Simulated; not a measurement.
**1T-NiSTe monolayer in a perpendicular field**

What dipole does a perpendicular field induce in the 1T-NiSTe monolayer? A positive field points along +c.

Main program and level: unnamed code; plane-wave DFT, PBE-D3(BJ), built-in PAW (set soft_1); PAW set soft_1.

## (1) Starting point

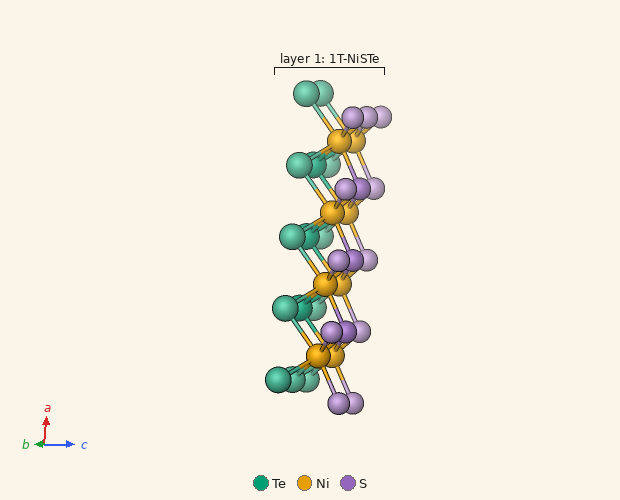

The starting structure, seen from the side, with the c axis across the page (tellurium teal, nickel orange, sulfur purple). 3×1×1 cells are drawn. Some periodic images of atoms are drawn too.

The cell holds 3 atoms: 1 Te, 1 Ni and 1 S. Its edges and angles: a = 3.565 Å, b = 3.565 Å, c = 35.641 Å, α = 90.0°, β = 90.0°, γ = 120.0°. Vacuum lies along c.

## (2) Relaxing the slab

The starting cell is a guess, so the in-plane lattice and the atoms are relaxed first, with the slab cut off from its images along the normal.

input.yaml reads:

```yaml
crystal:
  lattice:
    - [3.565, 0.0, 0.0]
    - [-1.7825, 3.0873805645, 0.0]
    - [0.0, 0.0, 35.64144055]
  atoms:
    - { symbol: Te, position: [0.6666666667, 0.3333333333, 0.4671528351] }
    - { symbol: Ni, position: [0.0, 0.0, 0.5077520179] }
    - { symbol: S, position: [0.3333333333, 0.6666666667, 0.5328471649] }
  periodic: [true, true, false]
kpoints:
  mp_grid: { grid: [12, 12, 1] }
hamiltonian:
  xc: pbe
  dispersion: d3bj
  pseudopotentials: { kind: paw, paw: { folder: soft_1 } }
scf:
  occupations: { method: fermi_dirac, width: 0.05 }
  convergence: { dr2_threshold: 1.0e-09 }
relax:
  f_tol: 0.004
  max_steps: 90
  cell: {}
output:
  write_potential: true
  write_density: true
  volumetric_format: npy
```

Run with:

```bash
dft run input.yaml --threads 2 --pin off --max-ram 3072MiB --backend cpu --events-out ev --progress --plain --runs-dir out
```

Numbers of over 12 decimals in the logs are rounded to 6 here.

The program printed:

```text
Warning: relax.cell: scf.convergence.dr2_threshold = 1e-9 eV is looser than the 1.9696521919e-10 eV advised for a relaxation that steers and ends on the stress (1e-10 eV for each atom of the cell: 3, times the square of relax.cell.stress_2d_tol = 0.05 N/m over 12.3 Å (the atoms' height at the walk's start and 5 Å past either face), 4.051e-2 GPa, over a crystal's default 0.05). What an SCF threshold leaves in a stress goes as its square root, and in the free energy as the threshold itself, and one threshold admits the most on a small cell: [figures from the program's tests cut] Set scf.convergence.dr2_threshold to 1.9696521919e-10 eV or tighter. [rest of the remark cut]
Engine: dft, aarch64-unknown-linux-gnu
Pseudopotentials: kind: paw
Pseudopotential: Te, paw, valence charge 16, recommended cutoff 420 eV (normal), soft_1/Te.paw
Pseudopotential: Ni, paw, valence charge 18, recommended cutoff 420 eV (normal), soft_1/Ni.paw
Pseudopotential: S, paw, valence charge 6, recommended cutoff 420 eV (normal), soft_1/S.paw
Functional definition: PBE
  parameter kappa = 0.804
  parameter beta = 0.066725
  exchange = pbe_x(kappa = kappa, mu = beta*pi^2/3)
  correlation = pbe_c(beta = beta)
Crystal: 3 atoms, lattice volume = 392.288 Å³
Basis set: ecut = 420 eV, 7565 PW (Γ), exchange–correlation on 48×48×480 points (8 copies of the dense FFT grid, shifted against one another)
Bands: 24, of which v1, the nominal top of the filled ones, is band 20 counted from 1 (19 counted from 0)
Symmetry: 6 space group operations
Space group: P3m1 (ITA 156), of the structure as read, at distance tolerance 7.3e-5 Å
k-points: 19 of 144 (time reversal used)
Non-local potential: Te, projectors of the file, l = 0: 2, l = 1: 2, l = 2: 2, l = 3: 1
Non-local potential: Ni, projectors of the file, l = 0: 3, l = 1: 2, l = 2: 3, l = 3: 1
Non-local potential: S, projectors of the file, l = 0: 2, l = 1: 2, l = 2: 1
PAW form: soft (Blöchl's): semilocal exchange-correlation on the pseudo side does not see the compensation charge
PAW one-centre angular grid: Te, 590 points (default); XC on 64 Gauss nodes
PAW one-centre angular grid: Ni, 590 points (default); XC on 64 Gauss nodes
PAW one-centre angular grid: S, 110 points (default); XC on 64 Gauss nodes
Initial density: superposition of atomic densities (neutral atoms: chi_scale 0, normalization atom)
Initial wavefunctions: pseudopotential atomic-orbital guess
Functional: x = pbe(κ = 0.804, μ = 0.219515), c = pbe(β = 0.066725)
SCF iter   1: F=—  HF=-13724.796355 eV  |F-HF|=—  |Δ(HF+E_count)|=         —  Δρ=5.27e-2  dr2=1.94e1  ethr=3.10e-3  ⟨swp⟩=17.2  Hψ=4075  notcnv=0
preconditioner: auto → LDOS  [metal: Δε(μ)=0.137 eV  Ē_g=8.835 eV  σ=0.050 eV  W_gap=0.46  n_scr=20 (ndim 8)  ℏωp=8.8 eV  f_vac=0.815  D(μ)=1.92/eV (n_scr^D=10)  β→1.0]
SCF iter   2: F=—  HF=-13723.608992 eV  |F-HF|=—  |Δ(HF+E_count)|=    1.19e0  Δρ=5.95e-2  dr2=9.74e0  ethr=3.10e-3  ⟨swp⟩=5.6  Hψ=1364  notcnv=0
SCF iter   3: F=—  HF=-13723.076676 eV  |F-HF|=—  |Δ(HF+E_count)|=   5.32e-1  Δρ=1.83e-2  dr2=9.69e-1  ethr=3.10e-3  ⟨swp⟩=4.2  Hψ=1335  notcnv=0
SCF iter   4: F=—  HF=-13722.952631 eV  |F-HF|=—  |Δ(HF+E_count)|=   1.24e-1  Δρ=1.98e-3  dr2=2.53e-2  ethr=2.42e-3  ⟨swp⟩=2.8  Hψ=831  notcnv=0
SCF iter   5: F=—  HF=-13722.961859 eV  |F-HF|=—  |Δ(HF+E_count)|=   9.23e-3  Δρ=1.09e-3  dr2=2.91e-3  ethr=6.33e-5  ⟨swp⟩=3.5  Hψ=1071  notcnv=0
SCF iter   6: F=—  HF=-13722.962416 eV  |F-HF|=—  |Δ(HF+E_count)|=   5.57e-4  Δρ=6.90e-4  dr2=1.35e-3  ethr=7.29e-6  ⟨swp⟩=3.2  Hψ=1094  notcnv=0
SCF iter   7: F=—  HF=-13722.962310 eV  |F-HF|=—  |Δ(HF+E_count)|=   1.06e-4  Δρ=4.30e-4  dr2=4.77e-4  ethr=3.39e-6  ⟨swp⟩=2.6  Hψ=812  notcnv=0
SCF iter   8: F=—  HF=-13722.962265 eV  |F-HF|=—  |Δ(HF+E_count)|=   4.57e-5  Δρ=1.85e-4  dr2=7.96e-5  ethr=1.19e-6  ⟨swp⟩=2.1  Hψ=595  notcnv=0
SCF iter   9: F=—  HF=-13722.962247 eV  |F-HF|=—  |Δ(HF+E_count)|=   1.80e-5  Δρ=8.58e-5  dr2=1.92e-5  ethr=1.99e-7  ⟨swp⟩=3.4  Hψ=1091  notcnv=0
SCF iter  10: F=—  HF=-13722.962227 eV  |F-HF|=—  |Δ(HF+E_count)|=   1.97e-5  Δρ=3.86e-5  dr2=3.66e-6  ethr=4.80e-8  ⟨swp⟩=1.8  Hψ=633  notcnv=0
SCF iter  11: F=—  HF=-13722.962260 eV  |F-HF|=—  |Δ(HF+E_count)|=   3.34e-5  Δρ=2.06e-6  dr2=1.73e-8  ethr=9.14e-9  ⟨swp⟩=2.8  Hψ=818  notcnv=0
SCF iter  12: F=—  HF=-13722.962260 eV  |F-HF|=—  |Δ(HF+E_count)|=   4.02e-8  Δρ=1.12e-6  dr2=4.44e-9  ethr=4.33e-11  ⟨swp⟩=3.7  Hψ=1095  notcnv=0
SCF iter  13: F=-13722.962260 eV  HF=-13722.962260 eV  |F-HF|=3.50e-9  |Δ(HF+E_count)|=   1.96e-8  Δρ=2.36e-7  dr2=2.62e-10  ethr=2.50e-12  ⟨swp⟩=10.3  Hψ=3969  notcnv=0
SCF 1 converged in 13 iterations: F = -13722.962260 eV  dr2 = 2.62e-10
  greatest PAW one-centre occupation: 1.000 electrons in one spin orbital (limit 2), on the Ni atom at site 1 (counted from 0), in its partial waves of l = 1
relax step   1: F+E_penalty+E_count = -13722.96226038 eV  Δ(F+E_penalty+E_count) = +0.000e0 eV  max|allowed force component| = 1.124e0 eV/Å  Δτ_max = 0.0000 Å  P = +1.455 N/m  Ω = 392.288 Å³  fix = [c, alpha, beta]  reactions: c +0.000 N/m  (13 SCF iters, accepted)
Crystal: 3 atoms, lattice volume = 383.440 Å³
Basis set: ecut = 420 eV, 7433 PW (Γ), exchange–correlation on 48×48×480 points (8 copies of the dense FFT grid, shifted against one another)
Initial density: handed on by an earlier stage of this run
Initial wavefunctions: those handed on with the density
iter 1 solved again at ethr=1.22e-4 eV; its pass at ethr=3.10e-3 eV (dr2=4.90e-2 eV) is discarded
SCF iter   1: F=—  HF=-13723.076445 eV  |F-HF|=—  |Δ(HF+E_count)|=         —  Δρ=4.17e-3  dr2=4.82e-2  ethr=1.22e-4  ⟨swp⟩=3.0  Hψ=3821  notcnv=0
preconditioner: auto → LDOS  [metal: Δε(μ)=0.074 eV  Ē_g=7.633 eV  σ=0.050 eV  W_gap=0.35  n_scr=20 (ndim 8)  ℏωp=8.9 eV  f_vac=0.812  D(μ)=2.03/eV (n_scr^D=10)  β→1.0]
SCF iter   2: F=—  HF=-13723.070421 eV  |F-HF|=—  |Δ(HF+E_count)|=   6.02e-3  Δρ=1.20e-3  dr2=4.88e-3  ethr=1.20e-4  ⟨swp⟩=3.5  Hψ=753  notcnv=0
SCF iter   3: F=—  HF=-13723.072792 eV  |F-HF|=—  |Δ(HF+E_count)|=   2.37e-3  Δρ=1.35e-3  dr2=4.56e-3  ethr=1.22e-5  ⟨swp⟩=3.6  Hψ=1225  notcnv=0
SCF iter   4: F=—  HF=-13723.072338 eV  |F-HF|=—  |Δ(HF+E_count)|=   4.54e-4  Δρ=2.31e-4  dr2=1.77e-4  ethr=1.14e-5  ⟨swp⟩=2.7  Hψ=694  notcnv=0
SCF iter   5: F=—  HF=-13723.072431 eV  |F-HF|=—  |Δ(HF+E_count)|=   9.28e-5  Δρ=7.17e-5  dr2=2.56e-5  ethr=4.42e-7  ⟨swp⟩=3.1  Hψ=1067  notcnv=0
SCF iter   6: F=—  HF=-13723.072407 eV  |F-HF|=—  |Δ(HF+E_count)|=   2.45e-5  Δρ=2.00e-5  dr2=4.05e-6  ethr=6.40e-8  ⟨swp⟩=3.1  Hψ=916  notcnv=0
[...]
relax step   4: F+E_penalty+E_count = -13723.09100555 eV  Δ(F+E_penalty+E_count) = -1.309e-3 eV  max|allowed force component| = 8.088e-2 eV/Å  Δτ_max = 0.0037 Å  P = -0.206 N/m  Ω = 371.125 Å³  energy of the carried Pulay correction = +8.857e-4 eV  fix = [c, alpha, beta]  reactions: c -0.000 N/m  (7 SCF iters, accepted)
[...]
relax step   5: F+E_penalty+E_count = -13723.09178185 eV  Δ(F+E_penalty+E_count) = -7.763e-4 eV  max|allowed force component| = 4.038e-2 eV/Å  Δτ_max = 0.0057 Å  P = +0.036 N/m  Ω = 368.944 Å³  energy of the carried Pulay correction = +9.797e-4 eV  fix = [c, alpha, beta]  reactions: c +0.000 N/m  (8 SCF iters, accepted)
[...]
relax step   6: F+E_penalty+E_count = -13723.09193815 eV  Δ(F+E_penalty+E_count) = -1.563e-4 eV  max|allowed force component| = 4.372e-3 eV/Å  Δτ_max = 0.0060 Å  P = -0.013 N/m  Ω = 368.413 Å³  energy of the carried Pulay correction = +1.003e-3 eV  fix = [c, alpha, beta]  reactions: c -0.000 N/m  (7 SCF iters, accepted)
[...]
relax step   7: F+E_penalty+E_count = -13723.09193938 eV  Δ(F+E_penalty+E_count) = -1.232e-6 eV  max|allowed force component| = 6.011e-4 eV/Å  Δτ_max = 0.0005 Å  P = +0.001 N/m  Ω = 368.423 Å³  energy of the carried Pulay correction = +1.002e-3 eV  fix = [c, alpha, beta]  reactions: c +0.000 N/m  (5 SCF iters, accepted)
Initial wavefunctions: pseudopotential atomic-orbital guess (no wavefunctions were taken with the density)
iter 1 solved again at ethr=2.03e-6 eV; its pass at ethr=3.10e-3 eV (dr2=8.11e-4 eV) is discarded
SCF iter   1: F=—  HF=-13723.090995 eV  |F-HF|=—  |Δ(HF+E_count)|=         —  Δρ=3.90e-5  dr2=1.75e-6  ethr=2.03e-6  ⟨swp⟩=5.5  Hψ=5936  notcnv=0
eigensolver tolerance schedule: the retry pair's looser diagonalisation over-reported the residual by 462.47 of it (diagonalisation noise at 0.43 of the residual, at the tolerance the schedule requests for it); recorded, not acted on — ethr = c·dr2/N_el stays at c = 1.0e-1
preconditioner: auto → LDOS  [metal: Δε(μ)=0.029 eV  Ē_g=7.675 eV  σ=0.050 eV  W_gap=0.14  n_scr=20 (ndim 8)  ℏωp=9.1 eV  f_vac=0.810  D(μ)=1.48/eV (n_scr^D=8)  β→1.0]
SCF iter   2: F=—  HF=-13723.090972 eV  |F-HF|=—  |Δ(HF+E_count)|=   2.36e-5  Δρ=2.53e-4  dr2=1.82e-4  ethr=4.38e-9  ⟨swp⟩=5.3  Hψ=1411  notcnv=0
SCF iter   3: F=—  HF=-13723.090932 eV  |F-HF|=—  |Δ(HF+E_count)|=   3.93e-5  Δρ=4.12e-5  dr2=5.40e-6  ethr=4.38e-9  ⟨swp⟩=4.3  Hψ=1168  notcnv=0
SCF iter   4: F=—  HF=-13723.090955 eV  |F-HF|=—  |Δ(HF+E_count)|=   2.27e-5  Δρ=6.59e-5  dr2=1.02e-5  ethr=4.38e-9  ⟨swp⟩=3.3  Hψ=1089  notcnv=0
SCF iter   5: F=—  HF=-13723.090955 eV  |F-HF|=—  |Δ(HF+E_count)|=   1.98e-7  Δρ=5.36e-6  dr2=2.11e-7  ethr=4.38e-9  ⟨swp⟩=2.9  Hψ=954  notcnv=0
SCF iter   6: F=—  HF=-13723.090957 eV  |F-HF|=—  |Δ(HF+E_count)|=   1.42e-6  Δρ=1.23e-6  dr2=4.34e-9  ethr=5.27e-10  ⟨swp⟩=3.6  Hψ=962  notcnv=0
iter 7 met the thresholds in force, and the SCF goes on: an eigenvalue changes by 4.33 meV, over its tolerance of 1.12 meV (output.eigenvalues, Limitations)
SCF iter   7: F=-13723.090957 eV  HF=-13723.090957 eV  |F-HF|=5.02e-8  |Δ(HF+E_count)|=   6.21e-7  Δρ=3.61e-7  dr2=3.79e-10  ethr=2.50e-12  ⟨swp⟩=16.7  Hψ=4682  notcnv=0
iter 8 met the thresholds in force, and the SCF goes on: an eigenvalue changes by 2.85 meV, over its tolerance of 1.02 meV (output.eigenvalues, Limitations)
SCF iter   8: F=-13723.090957 eV  HF=-13723.090957 eV  |F-HF|=4.61e-9  |Δ(HF+E_count)|=   4.61e-8  Δρ=6.78e-8  dr2=9.62e-12  ethr=1.00e-12  ⟨swp⟩=10.6  Hψ=3438  notcnv=0
Mixer restart at iter 8: flushing history
SCF iter   9: F=-13723.090957 eV  HF=-13723.090957 eV  |F-HF|=5.68e-10  |Δ(HF+E_count)|=   4.48e-9  Δρ=3.58e-7  dr2=6.73e-10  ethr=1.00e-12  ⟨swp⟩=10.4  Hψ=3261  notcnv=0
SCF 8 converged in 9 iterations: F = -13723.090957 eV  dr2 = 6.73e-10
relax step   8: F+E_penalty+E_count = -13723.09095733 eV  Δ(F+E_penalty+E_count) = +9.820e-4 eV  max|allowed force component| = 7.673e-4 eV/Å  Δτ_max = 0.0000 Å  P = +0.003 N/m  Ω = 368.423 Å³  fix = [c, alpha, beta]  reactions: c +0.000 N/m  stress off target by 2.79e-3 N/m on what of the cell is left free  SCF on the basis re-selected at this cell (its energy is not comparable with the rows above)  (9 SCF iters)
basis re-selected at this cell: Δ(F+E_penalty+E_count) = +9.820e-4 eV, ΔP = +0.002 N/m vs the last step (what re-selecting the basis moved, of the pressure what is left beyond the Pulay correction that the steps carried, after the strain that the cell walked since its last selection, with what the two solves' SCF thresholds leave and, on support functions, any second-order correction that the steps lacked; it is no m [...]
WARN: The output density's exchange-correlation potential varies sharply where the density is thin. Do not read a vacuum level from v_tot or v_xc, or from such a field of the output density. On a cell that repeats whose density bears no net charge and no dipole along the vacuum's axis use v_es (v_loc + v_h of the components); under efield.dipole_correction with no amplitude use v_es + v_field, which holds any externa [...]
SCF converged after 9 iterations
an eigenvalue changed by more than its tolerance at an iteration that met the thresholds in force, so the SCF went on 2 times, its first undamped step at iteration 8: the last check found none over its tolerance
Free energy (F): -13723.090957 eV
Harris-Foulkes:  -13723.090957 eV  (|F-HF|=5.68e-10)
Internal energy: -13723.077751 eV  (E = F + TS)
E sigma→0 (E₀):  -13723.084354 eV
Entropy (-TS):   -0.013206 eV (-4.402 meV/atom)
Fermi energy:    -5.036987 eV
--- Per-component energies (eV) ---
  E_band       = -1270.417606
  E_kinetic    = 617.143839
  E_local      = -112466.254781  (includes V_loc(G=0)·N_el)
  E_nonlocal   = -18.748374
  E_hartree    = 55963.823001
  E_xc         = -324.019471
  E_vxc        = -329.964854  (∫ρ·V_xc dr)
  E_paw        = -6934.125956  (= ΣΔE_a)
  E_vpaw       = -1000.237753  (= ΣTr[D̂ρ^β])
  E_aug_tail   = 0.000992  (compensation charges beyond the density's cutoff)
  E_ewald      = 49439.969727
  E_disp       = -0.866728  (pairwise vdW)
  E_smearing   = -0.013206  (= −TS)
  E_closure    = -0.000000  (closes the sum)
  Σ components = -13723.090957   (vs F -13723.090957, Δ=0.00e0)
--- Forces (eV/Å), atoms counted from 1 ---
  atom   1  Te     0.00000000    -0.00000000    -0.00031486
  atom   2  Ni     0.00000000     0.00000000    -0.00044987
  atom   3  S     -0.00000000     0.00000000     0.00076851
  max |Σ_I F_I| component: 3.77e-6 eV/Å
--- 2D stress c σ (N/m, compression-positive) ---
        0.002788      -0.000000       0.000000
       -0.000000       0.002788       0.000000
        0.000000       0.000000       0.000000
  P = ½ c Tr σ = 0.0028 N/m
--- Band table (eV; the first three rows and the last of 19) ---
  k-point 0: bands = [... 16 lower, -7.4093, -5.6736, -4.5463, -4.5463, -2.6990, -2.6990, -1.4134, -0.4809]
  k-point 1: bands = [... 16 lower, -7.3495, -5.6956, -4.8962, -4.6664, -3.3165, -2.8264, -1.2876, -0.3571]
  k-point 2: bands = [... 16 lower, -7.2852, -6.0505, -5.2994, -5.0097, -4.3666, -3.0827, -0.9437, -0.0042]
  k-point 18: bands = [... 16 lower, -7.9069, -7.0731, -6.7717, -6.4594, -5.3095, -4.0302, -0.3194, 1.4090]
  the weakly bound empty levels are not read free of the cell's end (no_gap_told)
--- Relaxed structure (7 steps of the walk, 7 accepted, 1 SCFs on fresh bases) ---
  F+E_penalty+E_count = -13723.09095733 eV   max|allowed force component| = 7.673e-4 eV/Å   (the final SCF, on the basis selected at the relaxed cell)
  cell:  # Å, volume = 368.4225 Å³
    - [3.454858, -4.076086081800822e-18, 0]
    - [-1.727429, 2.991994, 0]
    - [0, 0, 35.64144055]
  atoms:
    - { symbol: Te, position: [0.666667, 0.333333, 0.462559] }
    - { symbol: Ni, position: [-1.982064361593114e-19, 0, 0.507216] }
    - { symbol: S, position: [0.333333, 0.666667, 0.537977] }
```

The job ended after 84 s (2 threads of Arm Neoverse V1, shared host; peak memory 0.59 GiB).

This run has no spin polarisation, although Ni can carry a moment.

The steps of the relaxation:

| step | energy less that of the first step (eV) | largest force component (eV/Å) | volume (Å³) |
| --- | --- | --- | --- |
| 1 | 0.0000 | 1.1243 | 392.29 |
| 2 | -0.1102 | 0.3065 | 383.44 |
| 3 | -0.1274 | 0.0814 | 373.49 |
| 4 | -0.1287 | 0.0809 | 371.13 |
| 5 | -0.1295 | 0.0404 | 368.94 |
| 6 | -0.1297 | 0.0044 | 368.41 |
| 7 | -0.1297 | 0.0006 | 368.42 |
| 8* | -0.1287 | 0.0008 | 368.42 |

Relaxation steps marked * repeat the geometry before them on a plane-wave basis chosen anew for their cell, so energy and pressure can jump there.

Forces are held to the 6 operations that the run works with; a distortion that breaks them can't arise in this run.

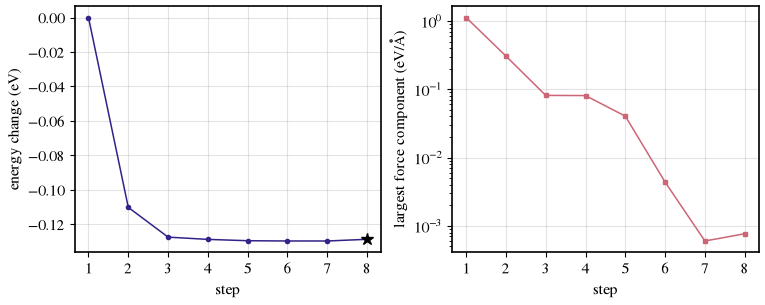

Energy and largest force along the relaxation. Stars mark steps on a basis chosen anew.

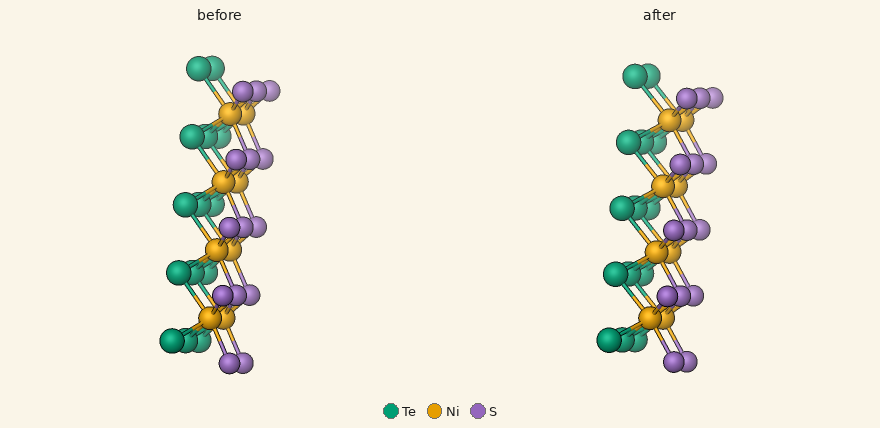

Before and after, at one scale.

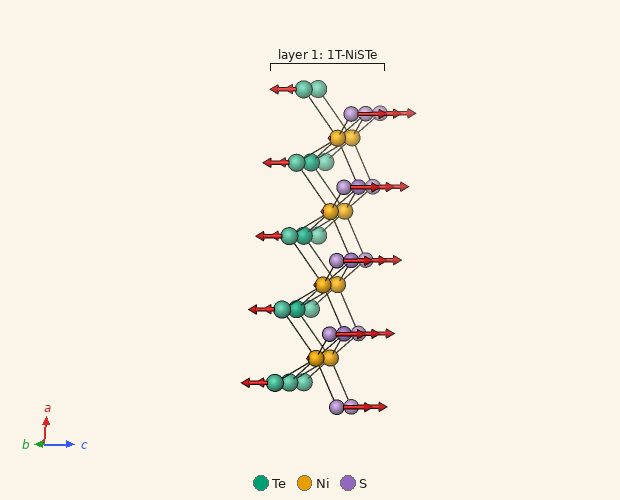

Displacements in the relaxation, exaggerated, measured against the changing cell; the longest in the cell stands for 0.18 Å. 3×1×1 cells are drawn. Some periodic images of atoms are drawn too.

| cell as run | before | after | change |
| --- | --- | --- | --- |
| a (Å) | 3.565 | 3.455 | -3.1 % |
| b (Å) | 3.565 | 3.455 | -3.1 % |

The atoms that moved most (Å, along periodic axes as changes of fractional coordinates times the final cell, across vacuum about the mean position):

| atom | dx | dy | dz | length |
| --- | --- | --- | --- | --- |
| S3 | 0.000 | 0.000 | 0.183 | 0.183 |
| Te1 | 0.000 | 0.000 | -0.164 | 0.164 |
| Ni2 | 0.000 | 0.000 | -0.019 | 0.019 |

The relaxed structure:

```cif
data_structure
_symmetry_space_group_name_H-M 'P 1'
_symmetry_Int_Tables_number 1
_cell_length_a 3.4549
_cell_length_b 3.4549
_cell_length_c 35.6414
_cell_angle_alpha 90.000
_cell_angle_beta 90.000
_cell_angle_gamma 120.000
_cell_volume 368.42
loop_
_atom_site_label
_atom_site_type_symbol
_atom_site_fract_x
_atom_site_fract_y
_atom_site_fract_z
_atom_site_occupancy
Te1 Te 0.66667 0.33333 0.46256 1
Ni2 Ni 0.00000 0.00000 0.50722 1
S3 S 0.33333 0.66667 0.53798 1
```

This step gave:

```yaml
energy_at_zero_smearing: -13723.0844 eV
```

The lattice constant a goes from 3.565 to 3.455 Å.

(Continued in part 2 of 2.)

[Logs are printed without paths, hosts, clocks, repeated set-up lines and the standing remarks that a program may print on its own settings, such as how far it seeks lower states.]

[Hosts, paths, dates, database ids (printed as entryN), source tags and the programs' standing remarks are cut or masked in the printed files.]

[Maps of the electrostatic potential energy from the program leave out the sawtooth potential of an applied field or a dipole correction, so their vacuum need not be flat; planar profiles and work functions include it.]
